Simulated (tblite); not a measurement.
# Geometry relaxation of C$_{6}$H$_{7}$NO (part 1 of 2)

System: C$_{6}$H$_{7}$NO (4-hydroxy-2-methylpyridine).
Method: GFN2-xTB geometry optimisation, gas phase (tblite 0.8.0).

It belongs to a series of runs on one base structure; here: H on C replaced by CH3.

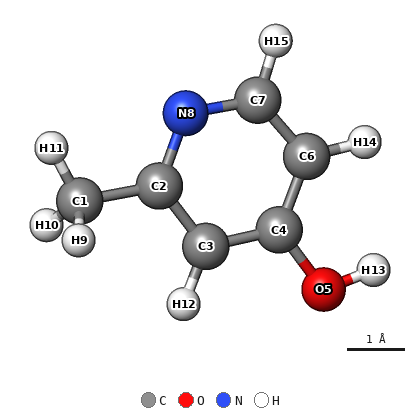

**Figure 1.** The starting structure (ball-and-stick view, seen at a tilt; atoms are numbered from 1 in the order of the input). Bond lengths as drawn: C–C 1.38 to 1.49 Å, C–H 1.09 to 1.10 Å, C–N 1.35 to 1.36 Å, C–O 1.37 Å and H–O 0.97 Å.

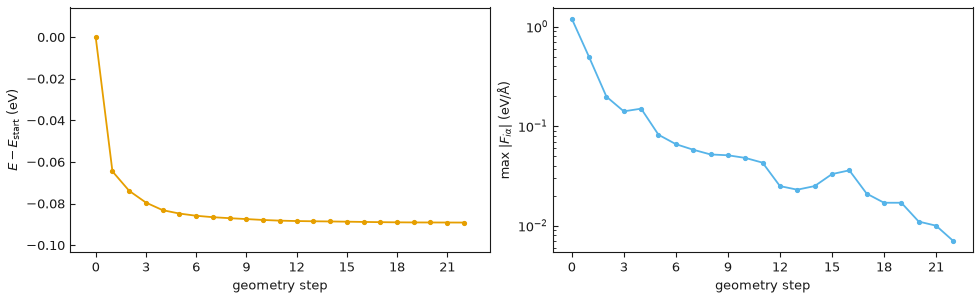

**Figure 2.** Progress of the relaxation, step by step (steps are counted from 0).

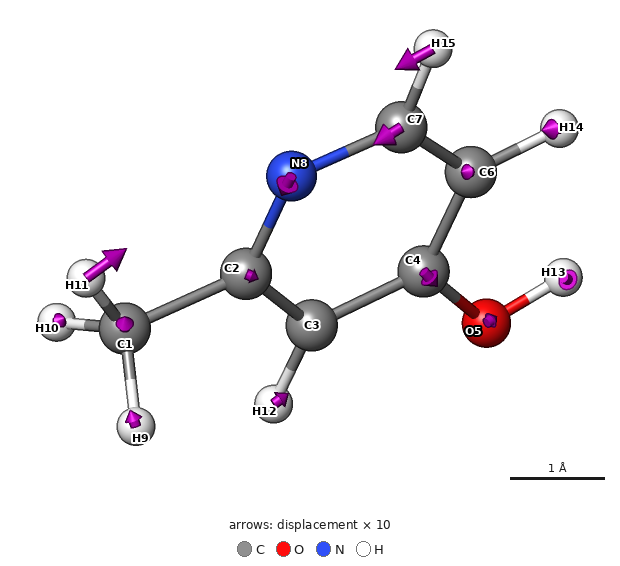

**Figure 3.** The starting structure with the displacements as pink arrows, magnified 10 times (ball-and-stick view, seen at a tilt). The two geometries are laid on each other by the best rigid fit. Over 22 geometry steps the energy falls by 0.089 eV. The largest force component goes from 1.2 to 0.007 eV/Å. H11 moves most after the best rigid fit: 0.055 Å. Largest moves by element: H 0.055 Å, C 0.037 Å, N 0.033 Å, O 0.016 Å. Distances before and after: C2–N8 1.360 → 1.328 Å, C7–N8 1.345 → 1.321 Å, C1–H11 1.103 → 1.086 Å, C2–C3 1.404 → 1.389 Å. Among the angles that change: C3–C4–C6 121.0° → 118.4°, C4–C3–H12 121.7° → 119.6°. (Atoms are counted from 1 in the order of the input.)

The input that produced these results follows, with the program's output.

### The input
```
{"job": {"kind": "relax", "xc": "GFN2-xTB", "basis": "xTB"}, "charge": 0, "multiplicity": 1}
C     -2.401100    -0.385400    -0.101000
C     -0.973100     0.023300    -0.021200
C      0.040500    -0.938000    -0.159600
C      1.350700    -0.512900    -0.082200
O      2.324400    -1.465100    -0.216300
C      1.653800     0.809000     0.157900
C      0.601200     1.693000     0.294900
N     -0.692500     1.331500     0.222700
H     -2.640900    -1.121400     0.676100
H     -2.626600    -0.815200    -1.078700
H     -3.067700     0.481500     0.039200
H     -0.211600    -1.979000    -0.344600
H      3.188600    -1.034600    -0.128100
H      2.681600     1.166100     0.233300
H      0.768200     2.755200     0.485800
```

The first line tells a small driver script what to run in tblite; the rest is the geometry in Å.

Command:
```bash
OMP_NUM_THREADS=1 python <driver script> task.json out
```

### What the program printed
```
step      E/eV     max force
  0    -636.66456    1.405
  1    -636.72906    0.590
  2    -636.73841    0.215
  3    -636.74405    0.165
  4    -636.74770    0.179
  5    -636.74933    0.094
  6    -636.75039    0.072
  7    -636.75108    0.059
  8    -636.75156    0.059
  9    -636.75198    0.062
 10    -636.75241    0.059
 11    -636.75274    0.051
 12    -636.75293    0.027
 13    -636.75304    0.026
 14    -636.75313    0.027
 15    -636.75324    0.036
 16    -636.75336    0.037
 17    -636.75347    0.022
 18    -636.75355    0.021
 19    -636.75360    0.019
 20    -636.75362    0.012
 21    -636.75364    0.010
 22    -636.75366    0.008
```

### Trajectory as extended XYZ (Å, eV, eV/Å), 23 frames, from step=0 to step=22
```
15
Properties=species:S:1:pos:R:3:forces:R:3 step=0 energy=-636.66456
C    -2.4011   -0.3854   -0.1010   -0.6800   0.3530   0.1290
C    -0.9731    0.0233   -0.0212    0.9000   0.9300   0.3560
C     0.0405   -0.9380   -0.1596   -1.0210   0.4600  -0.0800
C     1.3507   -0.5129   -0.0822    0.6690  -1.1940  -0.0360
O     2.3244   -1.4651   -0.2163    0.0370   0.4560   0.0350
C     1.6538    0.8090    0.1579    0.1620   0.8420   0.0800
C     0.6012    1.6930    0.2949   -1.2050  -0.0620   0.0380
N    -0.6925    1.3315    0.2227    0.7560  -1.1410  -0.3150
H    -2.6409   -1.1214    0.6761    0.1240   0.1130  -0.2390
H    -2.6266   -0.8152   -1.0787    0.0930  -0.0660   0.1190
H    -3.0677    0.4815    0.0392    0.3890  -0.2780  -0.0180
H    -0.2116   -1.9790   -0.3446    0.1880   0.3020   0.0640
H     3.1886   -1.0346   -0.1281   -0.0940  -0.1780  -0.0330
H     2.6816    1.1661    0.2333   -0.2640  -0.1870  -0.0410
H     0.7682    2.7552    0.4858   -0.0530  -0.3510  -0.0590
15
Properties=species:S:1:pos:R:3:forces:R:3 step=1 energy=-636.72906
C    -2.4108   -0.3803   -0.0992    0.1650   0.1840   0.0210
C    -0.9602    0.0366   -0.0161   -0.3090  -0.1870   0.0790
C     0.0259   -0.9315   -0.1607    0.2890   0.1090  -0.0740
C     1.3603   -0.5300   -0.0827   -0.2390   0.4120   0.1820
O     2.3249   -1.4586   -0.2158    0.1860  -0.1980  -0.0600
C     1.6561    0.8211    0.1591   -0.4950  -0.3050  -0.1010
C     0.5840    1.6921    0.2955    0.1870  -0.0810   0.0220
N    -0.6817    1.3152    0.2182   -0.0480  -0.0250  -0.0800
H    -2.6391   -1.1198    0.6726    0.0910   0.0790  -0.1470
H    -2.6252   -0.8161   -1.0770    0.0930  -0.0160   0.1270
H    -3.0621    0.4775    0.0389    0.0760   0.0670   0.0370
H    -0.2089   -1.9747   -0.3437    0.0400   0.2500   0.0480
H     3.1872   -1.0371   -0.1286    0.1280  -0.0330  -0.0050
H     2.6778    1.1634    0.2327   -0.0050  -0.0080  -0.0070
H     0.7675    2.7502    0.4849   -0.1590  -0.2470  -0.0430
15
Properties=species:S:1:pos:R:3:forces:R:3 step=2 energy=-636.73841
C    -2.4095   -0.3777   -0.0988    0.0970   0.0850  -0.0010
C    -0.9631    0.0352   -0.0148   -0.0960  -0.1200   0.0550
C     0.0284   -0.9297   -0.1617    0.0690   0.0980  -0.0460
C     1.3580   -0.5261   -0.0805   -0.0230  -0.0250   0.0790
O     2.3273   -1.4606   -0.2165    0.0140  -0.0060  -0.0250
C     1.6502    0.8182    0.1579   -0.0450  -0.0380  -0.0290
C     0.5851    1.6911    0.2958   -0.0300  -0.0950   0.0020
N    -0.6816    1.3137    0.2169   -0.0700   0.0030  -0.0510
H    -2.6379   -1.1187    0.6706    0.0780   0.0660  -0.1150
H    -2.6240   -0.8164   -1.0754    0.0890  -0.0040   0.1110
H    -3.0608    0.4781    0.0394    0.0490   0.1080   0.0400
H    -0.2082   -1.9713   -0.3430    0.0480   0.1980   0.0360
H     3.1887   -1.0377   -0.1287    0.1200  -0.0330  -0.0060
H     2.6775    1.1631    0.2326   -0.1680  -0.0680  -0.0190
H     0.7655    2.7468    0.4843   -0.1310  -0.1680  -0.0300
15
Properties=species:S:1:pos:R:3:forces:R:3 step=3 energy=-636.74405
C    -2.4073   -0.3746   -0.0986   -0.0040   0.0250  -0.0030
C    -0.9658    0.0327   -0.0128    0.0840   0.0390   0.0250
C     0.0303   -0.9266   -0.1632   -0.0560   0.0420  -0.0090
C     1.3570   -0.5259   -0.0780    0.1150  -0.1140   0.0160
O     2.3285   -1.4612   -0.2173    0.0050   0.0680  -0.0020
C     1.6470    0.8167    0.1569    0.0770   0.0030   0.0070
C     0.5841    1.6886    0.2960   -0.1210  -0.1100  -0.0220
N    -0.6825    1.3125    0.2151   -0.1100  -0.0170  -0.0200
H    -2.6357   -1.1168    0.6672    0.0510   0.0300  -0.0500
H    -2.6215   -0.8167   -1.0722    0.0720   0.0000   0.0530
H    -3.0590    0.4804    0.0404    0.0480   0.1150   0.0340
H    -0.2068   -1.9655   -0.3420    0.0320   0.0910   0.0120
H     3.1918   -1.0388   -0.1289    0.0480  -0.0520  -0.0110
H     2.6736    1.1614    0.2321   -0.1410  -0.0530  -0.0160
H     0.7618    2.7416    0.4834   -0.1020  -0.0680  -0.0150
15
Properties=species:S:1:pos:R:3:forces:R:3 step=4 energy=-636.74770
C    -2.4059   -0.3714   -0.0984   -0.0320   0.0020   0.0020
C    -0.9662    0.0320   -0.0107    0.0800   0.0440  -0.0290
C     0.0309   -0.9233   -0.1645   -0.0090   0.0100   0.0330
C     1.3583   -0.5267   -0.0754    0.0890  -0.1500  -0.0400
O     2.3303   -1.4608   -0.2180   -0.0040   0.0480   0.0060
C     1.6445    0.8148    0.1560    0.0880   0.0330   0.0360
C     0.5812    1.6843    0.2957   -0.1380  -0.0590  -0.0310
N    -0.6854    1.3107    0.2132   -0.0790   0.0660   0.0280
H    -2.6329   -1.1147    0.6635    0.0180  -0.0090   0.0240
H    -2.6181   -0.8169   -1.0688    0.0470   0.0040  -0.0160
H    -3.0563    0.4844    0.0419    0.0470   0.1030   0.0240
H    -0.2051   -1.9592   -0.3409    0.0000  -0.0340  -0.0140
H     3.1950   -1.0408   -0.1292    0.0300  -0.0420  -0.0100
H     2.6684    1.1593    0.2314   -0.0610  -0.0110  -0.0060
H     0.7569    2.7361    0.4824   -0.0770  -0.0070  -0.0070
15
Properties=species:S:1:pos:R:3:forces:R:3 step=5 energy=-636.74933
C    -2.4054   -0.3695   -0.0982   -0.0260  -0.0070   0.0060
C    -0.9659    0.0319   -0.0102    0.0480   0.0620  -0.0370
C     0.0319   -0.9215   -0.1645   -0.0240  -0.0420   0.0360
C     1.3597   -0.5287   -0.0747    0.0770  -0.0360  -0.0370
O     2.3315   -1.4603   -0.2184    0.0240  -0.0120   0.0010
C     1.6437    0.8139    0.1561    0.0010  -0.0070   0.0320
C     0.5780    1.6814    0.2951   -0.0500   0.0050  -0.0190
N    -0.6881    1.3113    0.2128   -0.0820   0.0250   0.0280
H    -2.6312   -1.1139    0.6621    0.0010  -0.0160   0.0500
H    -2.6156   -0.8170   -1.0674    0.0270   0.0120  -0.0410
H    -3.0542    0.4881    0.0430    0.0540   0.0760   0.0140
H    -0.2043   -1.9567   -0.3406   -0.0130  -0.0620  -0.0200
H     3.1972   -1.0424   -0.1296    0.0200  -0.0320  -0.0090
H     2.6652    1.1583    0.2311    0.0050   0.0240   0.0030
H     0.7530    2.7330    0.4817   -0.0610   0.0100  -0.0060
15
Properties=species:S:1:pos:R:3:forces:R:3 step=6 energy=-636.75039
C    -2.4054   -0.3684   -0.0979   -0.0050  -0.0050   0.0060
C    -0.9651    0.0329   -0.0106   -0.0150  -0.0010  -0.0330
C     0.0322   -0.9212   -0.1640    0.0250  -0.0320   0.0300
C     1.3619   -0.5302   -0.0748   -0.0230   0.0060  -0.0270
O     2.3327   -1.4605   -0.2186    0.0450  -0.0490  -0.0040
C     1.6429    0.8129    0.1567   -0.0410   0.0010   0.0230
C     0.5754    1.6798    0.2944   -0.0200   0.0250  -0.0070
N    -0.6914    1.3121    0.2130   -0.0080   0.0230   0.0210
H    -2.6301   -1.1136    0.6621   -0.0080  -0.0040   0.0480
H    -2.6135   -0.8167   -1.0673    0.0110   0.0220  -0.0390
H    -3.0517    0.4920    0.0440    0.0590   0.0390   0.0050
H    -0.2041   -1.9561   -0.3408   -0.0210  -0.0660  -0.0200
H     3.1992   -1.0441   -0.1300    0.0210  -0.0250  -0.0070
H     2.6633    1.1581    0.2309    0.0250   0.0410   0.0080
H     0.7493    2.7311    0.4811   -0.0430   0.0250  -0.0040
15
Properties=species:S:1:pos:R:3:forces:R:3 step=7 energy=-636.75108
C    -2.4056   -0.3679   -0.0977    0.0110  -0.0060   0.0030
C    -0.9648    0.0334   -0.0115   -0.0300  -0.0260  -0.0100
C     0.0328   -0.9216   -0.1630    0.0010  -0.0410   0.0080
C     1.3628   -0.5314   -0.0755   -0.0220   0.0430  -0.0050
O     2.3343   -1.4614   -0.2188    0.0230  -0.0460  -0.0070
C     1.6420    0.8126    0.1576   -0.0560  -0.0090   0.0060
C     0.5732    1.6792    0.2938    0.0310   0.0420   0.0090
N    -0.6936    1.3131    0.2136    0.0050  -0.0310  -0.0030
H    -2.6295   -1.1135    0.6631   -0.0100   0.0140   0.0290
H    -2.6120   -0.8161   -1.0679   -0.0020   0.0290  -0.0200
H    -3.0491    0.4951    0.0447    0.0580   0.0100  -0.0010
H    -0.2043   -1.9572   -0.3414   -0.0170  -0.0320  -0.0110
H     3.2008   -1.0456   -0.1304    0.0270  -0.0150  -0.0050
H     2.6625    1.1588    0.2309    0.0130   0.0410   0.0090
H     0.7462    2.7306    0.4807   -0.0310   0.0280  -0.0030
15
Properties=species:S:1:pos:R:3:forces:R:3 step=8 energy=-636.75156
C    -2.4056   -0.3679   -0.0975    0.0170  -0.0060   0.0000
C    -0.9648    0.0334   -0.0124   -0.0180  -0.0520   0.0110
C     0.0329   -0.9228   -0.1621    0.0090  -0.0220  -0.0080
C     1.3634   -0.5319   -0.0762   -0.0370   0.0240   0.0090
O     2.3355   -1.4626   -0.2191    0.0080  -0.0110  -0.0030
C     1.6409    0.8125    0.1583   -0.0260   0.0020  -0.0050
C     0.5720    1.6795    0.2935    0.0180   0.0200   0.0140
N    -0.6952    1.3132    0.2139    0.0360  -0.0430  -0.0170
H    -2.6294   -1.1131    0.6643   -0.0110   0.0270   0.0080
H    -2.6110   -0.8151   -1.0688   -0.0120   0.0300  -0.0020
H    -3.0463    0.4975    0.0452    0.0490  -0.0050  -0.0040
H    -0.2048   -1.9586   -0.3419   -0.0110  -0.0110  -0.0040
H     3.2023   -1.0469   -0.1307    0.0140  -0.0180  -0.0060
H     2.6620    1.1600    0.2311   -0.0150   0.0300   0.0090
H     0.7435    2.7310    0.4804   -0.0200   0.0330  -0.0010
15
Properties=species:S:1:pos:R:3:forces:R:3 step=9 energy=-636.75198
C    -2.4053   -0.3680   -0.0974    0.0180  -0.0050  -0.0030
C    -0.9648    0.0324   -0.0129    0.0110  -0.0510   0.0240
C     0.0331   -0.9242   -0.1616    0.0000  -0.0160  -0.0200
C     1.3634   -0.5322   -0.0766   -0.0090   0.0040   0.0190
O     2.3366   -1.4636   -0.2193   -0.0220   0.0250   0.0000
C     1.6398    0.8125    0.1590    0.0040   0.0080  -0.0120
C     0.5711    1.6801    0.2935    0.0130   0.0020   0.0140
N    -0.6957    1.3125    0.2139    0.0300  -0.0490  -0.0240
H    -2.6296   -1.1124    0.6656   -0.0140   0.0300  -0.0060
H    -2.6105   -0.8137   -1.0696   -0.0190   0.0250   0.0100
H    -3.0429    0.4994    0.0455    0.0340  -0.0070  -0.0040
H    -0.2055   -1.9601   -0.3425   -0.0030   0.0050   0.0010
H     3.2038   -1.0484   -0.1312    0.0050  -0.0140  -0.0050
H     2.6612    1.1615    0.2314   -0.0340   0.0180   0.0070
H     0.7409    2.7320    0.4802   -0.0140   0.0250  -0.0010
```

Run time: the GFN2-xTB geometry optimisation behind this (15 atoms in its input) took 0.12 s of wall time on one thread of Arm Neoverse V1, with a peak memory of 0.18 GiB. The host was shared with other jobs, which can slow a run.
